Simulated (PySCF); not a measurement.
## Electronic structure of MgCl (charge +1) in real space

```xyz
2

Mg    0.0000    0.0000   -1.2634
Cl    0.0000    0.0000    0.8666
```

Level of theory: PBE0/6-311G(d,p), non-relativistic, at a bond length of 2.130 Å (PySCF 2.14.0).

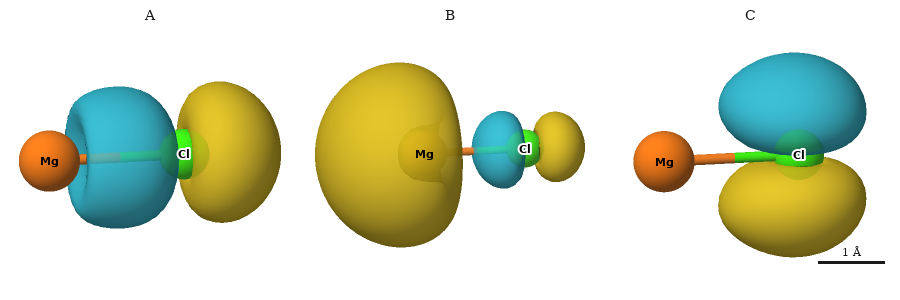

Figure 1. Three frontier orbitals, each drawn at the value that holds 80 % of its norm (yellow and cyan are the two phases), in no order; of a degenerate pair one member is drawn.

> Label each orbital by symmetry, say whether it is occupied, and order them by energy.

Orbital A: σ, occupied, −15.36 eV; mainly on Cl (75 %).
Orbital C: π, occupied, −13.93 eV; mainly on Cl (95 %).
Orbital B: σ, empty, −9.72 eV; mainly on Mg (90 %).

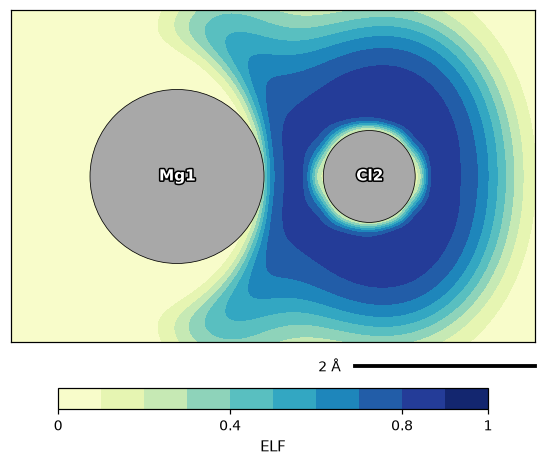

Figure 2. ELF on a plane that holds the molecular axis. Grey discs cover the atomic cores.

> What does the map show?

- Atoms in the plane: Mg and Cl.
- Mg–Cl (2.13 Å): the ELF peaks at about 0.85 in the valence shell of Cl, 0.9 Å from its nucleus, and falls to about 0.05 next to Mg; a closed-shell, largely ionic contact.

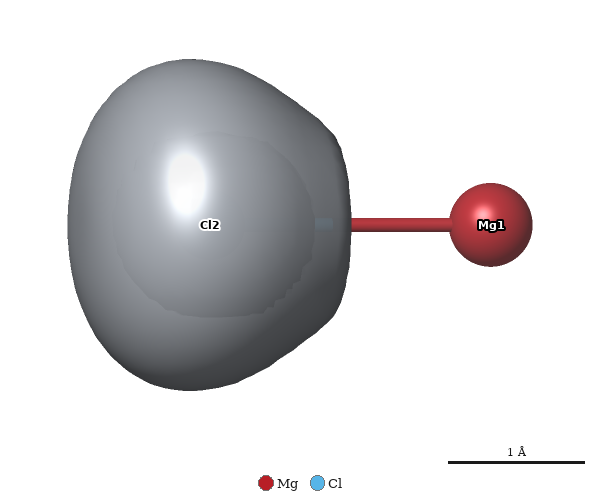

Figure 3. Isosurface of the ELF at 0.8 (grey), seen from one side. Only the valence region is drawn (cores and ρ < 0.01 e/Å³ removed).

> Where are the electrons localised?

The surface consists of one region wrapped around Cl (its valence shell).
